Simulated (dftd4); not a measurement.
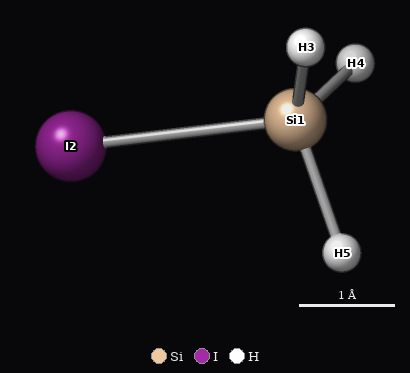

*The structure as given in the input (ball-and-stick view, seen at a tilt; atoms are numbered from 1 in the order of the input).*

**Dispersion calculation of SiH3I**

The run: dispersion calculation of SiH3I, SMILES [H][Si]([H])([H])I. Method and program: D4 (b3lyp) (dftd4 4.2.0).

The atoms were displaced at random from an optimised geometry.

Input file (geo.gen):
```
5 C
Si I H
   1  1      0.081837      0.057233     -0.237302
   2  2      0.014692      0.052784      2.267694
   3  3      1.314712      0.065244     -0.728484
   4  3     -0.652899      1.270921     -0.549790
   5  3     -0.721505     -1.144468     -0.623463
```

Launched with:
```bash
dftd4 geo.gen --func b3lyp --charge 0 --property --pair-resolved --json
```

What the program printed:
```
dftd4 version 4.2.0

Rational (Becke-Johnson) damping: b3lyp-D4-ATM
---------------------
  s6         1.0000
  s8         2.0293
  s9         1.0000
  a1         0.4087
  a2         4.5381
 alp        16.0000
--------------------

Atomic data, radii in Ångström:
------------------------------------------------------
   Z          R(cov)      r4/r2   hardness         EN
------------------------------------------------------
  14 Si       1.3867     2.5839     0.3054     1.9000
  53 I        1.7600     2.9281     0.4104     2.6600
   1 H        0.4267     1.0622     0.4726     2.2000
------------------------------------------------------

Atomic reference systems (in atomic units):
----------------------------------------------------------------------------
   Z        #      CN     q+Z       C6(AA)   #      CN     q+Z       C6(AA)
----------------------------------------------------------------------------
  14 Si     1  0.0000 14.0000     321.4498   2  0.8915 14.0165     270.4983
            3  1.8234 13.9936     236.2774   4  2.8003 13.9692     228.3542
            5  3.6668 13.9341     158.2713
  53 I      1  0.0000 25.0000     353.7504   2  0.9124 24.8626     380.6589
   1 H      1  0.0000  1.0000       7.6362   2  0.8942  1.0000       3.0374
----------------------------------------------------------------------------

Atomic properties (in atomic units):
----------------------------------------------------------------------------
     #    Z              CN          q      C6(AA)        C8(AA)   alpha(0)
----------------------------------------------------------------------------
     1   14 Si       3.6236     0.0331    155.2714    11106.0420    23.0763
     2   53 I        0.8598    -0.2652    390.2324    35842.6564    34.1230
     3    1 H        0.9353     0.0758      2.0220       24.4424     2.2233
     4    1 H        0.9210     0.0784      1.9958       24.1263     2.2094
     5    1 H        0.9076     0.0779      2.0036       24.2207     2.2143
----------------------------------------------------------------------------

Molecular properties (in atomic units):
----------------------------------------
 molecular C6                1325.5564
 molecular C8               95542.5236
----------------------------------------

Dispersion energy:      -5.4950990916528E-03 Eh

Pairwise representation of dispersion (in kcal/mol):
----------------------------------------------------------------------------------
     #    Z          #    Z        additive  (rel.)   non-add.  (rel.)      total
----------------------------------------------------------------------------------
     1   14 Si       2   53 I     -8.42E-01 ( 100%)   4.65E-06 (   0%)  -8.42E-01
     1   14 Si       3    1 H     -1.33E-01 ( 100%)   6.72E-07 (   0%)  -1.33E-01
     1   14 Si       4    1 H     -1.32E-01 ( 100%)   2.17E-06 (   0%)  -1.32E-01
     1   14 Si       5    1 H     -1.32E-01 ( 100%)   2.13E-06 (   0%)  -1.32E-01
     2   53 I        1   14 Si    -8.42E-01 ( 100%)   4.65E-06 (   0%)  -8.42E-01
     2   53 I        3    1 H     -1.36E-01 ( 100%)   3.26E-05 (   0%)  -1.36E-01
     2   53 I        4    1 H     -1.46E-01 ( 100%)   3.35E-05 (   0%)  -1.46E-01
     2   53 I        5    1 H     -1.40E-01 ( 100%)   3.53E-05 (   0%)  -1.40E-01
     3    1 H        1   14 Si    -1.33E-01 ( 100%)   6.72E-07 (   0%)  -1.33E-01
     3    1 H        2   53 I     -1.36E-01 ( 100%)   3.26E-05 (   0%)  -1.36E-01
     3    1 H        4    1 H     -2.11E-02 ( 100%)   1.69E-05 (   0%)  -2.11E-02
     3    1 H        5    1 H     -2.08E-02 ( 100%)   1.88E-05 (   0%)  -2.08E-02
     4    1 H        1   14 Si    -1.32E-01 ( 100%)   2.17E-06 (   0%)  -1.32E-01
     4    1 H        2   53 I     -1.46E-01 ( 100%)   3.35E-05 (   0%)  -1.46E-01
     4    1 H        3    1 H     -2.11E-02 ( 100%)   1.69E-05 (   0%)  -2.11E-02
     4    1 H        5    1 H     -2.03E-02 ( 100%)   1.83E-05 (   0%)  -2.03E-02
     5    1 H        1   14 Si    -1.32E-01 ( 100%)   2.13E-06 (   0%)  -1.32E-01
     5    1 H        2   53 I     -1.40E-01 ( 100%)   3.53E-05 (   0%)  -1.40E-01
     5    1 H        3    1 H     -2.08E-02 ( 100%)   1.88E-05 (   0%)  -2.08E-02
     5    1 H        4    1 H     -2.03E-02 ( 100%)   1.83E-05 (   0%)  -2.03E-02
----------------------------------------------------------------------------------
 total dispersion energy          -3.45E+00 ( 100%)   3.30E-04 (   0%)  -3.45E+00
----------------------------------------------------------------------------------

[Info] Dispersion energy written to .EDISP
[Info] JSON dump of results written to 'dftd4.json'
```

Summary:

```tsv
quantity	value
outcome	converged
dispersion energy	−0.005495 hartree
hardware	1 thread of Intel Xeon (Sapphire Rapids), 192 GiB of memory available, shared host
peak memory	0.071 GiB
```

Cost: the dftd4 run behind this (5 atoms in its input) took 0.02 s of wall time on one thread of Intel Xeon Platinum 8488C (Sapphire Rapids). The machine was shared with other jobs, which can slow a run.
